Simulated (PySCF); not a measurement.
**Atomic calculation for Es³⁺**

System: Es³⁺, configuration 1s2 2s2 2p6 3s2 3p6 3d10 4s2 4p6 4d10 4f14 5s2 5p6 5d10 5f10 6s2 6p6, multiplicity 5.
Method: unrestricted PBE0, cc-pVDZ-X2C, spin-free X2C-1e, Gaussian nucleus (PySCF).

Input file:
```python
from pyscf import gto, scf, dft, mp, cc
import basis_set_exchange as bse
mol = gto.M(atom="Es 0 0 0", charge=3, spin=4, symmetry="D2h",
            basis=gto.basis.parse(bse.get_basis("cc-pVDZ-X2C", elements=["Es"], fmt="nwchem")),
            nucmod="G")
mf = dft.UKS(mol, xc="PBE0").sfx2c1e()
mf.irrep_nelec = {'Ag': (12, 12), 'B1g': (3, 3), 'B2g': (3, 3), 'B3g': (3, 3), 'Au': (2, 1), 'B1u': (9, 7), 'B2u': (9, 9), 'B3u': (9, 8)}
mf.kernel()
```

The script is an equivalent of what the driver set up; the driver started from orbitals of its own, so the log can be shorter than this script's would be, and it computed the properties (radii, ⟨L²⟩, response) afterwards. It held the occupations shell by shell, which the script's counts by irreducible representation don't always enforce.

Hardware: 1 CPU thread, shared host.

Output (extracts):
```
damping factor = 0
level_shift factor = 0
DIIS = <class 'pyscf.scf.diis.CDIIS'>
diis_start_cycle = 1
diis_space = 10
diis_damp = 0
SCF conv_tol = 1e-09
SCF conv_tol_grad = None
number electrons alpha = 50  beta = 46
XC functionals = PBE0
    C. Adamo and V. Barone.,  J. Chem. Phys. 110, 6158 (1999)
    M. Ernzerhof and G. E. Scuseria.,  J. Chem. Phys. 110, 5029 (1999)
cycle= 1 E= -33826.7168569444  delta_E= -0.0112  |g|= 0.064  |ddm|= 0.16
cycle= 2 E= -33826.7166721125  delta_E= 0.000185  |g|= 0.0693  |ddm|= 0.0918
cycle= 3 E= -33826.7173007434  delta_E= -0.000629  |g|= 0.00577  |ddm|= 0.0465
cycle= 4 E= -33826.7173055669  delta_E= -4.82e-06  |g|= 0.000128  |ddm|= 0.00462
cycle= 5 E= -33826.7173055754  delta_E= -8.43e-09  |g|= 1.09e-05  |ddm|= 0.00028
cycle= 6 E= -33826.7173055754  delta_E= -2.18e-11  |g|= 2.39e-06  |ddm|= 1.74e-05
converged SCF energy = -33826.7173055754  <S^2> = 6.001837  2S+1 = 5.0007347
```

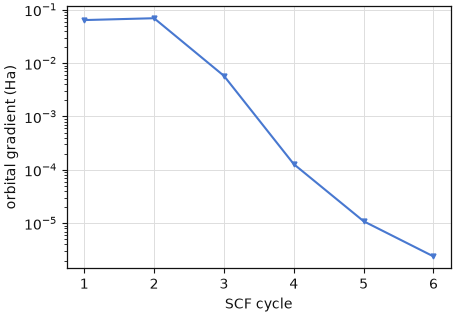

*Convergence: orbital gradient against the SCF cycle.*

The residual falls almost steadily, with no more than small rises or pauses. It goes from 0.064 to 2.4×10⁻⁶ in 6 steps.

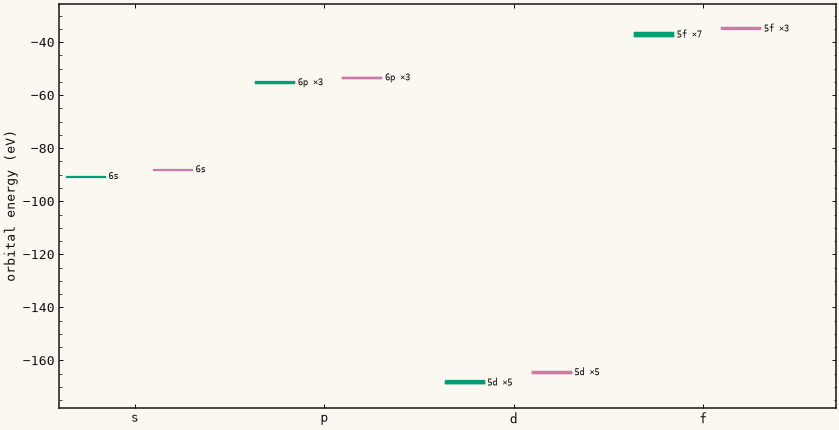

*Orbital energies of the mean field, from the top down to −168.6 eV, by angular momentum, α spin at the left of each column and β at the right; ×n counts the orbitals under one label.*

The highest filled orbital is 5f β at −34.9 eV, the lowest empty one f β at −28.8 eV.

Key numbers:

```tsv
quantity	value
outcome	converged
total energy	−33826.7173 hartree
⟨S²⟩	6.002
⟨L²⟩	34.01
SCF iterations	6
CPU time	6.8 s (integrals apart)
```

Remarks:

⟨L²⟩ departs from that of the intended term, so the determinant mixes terms.
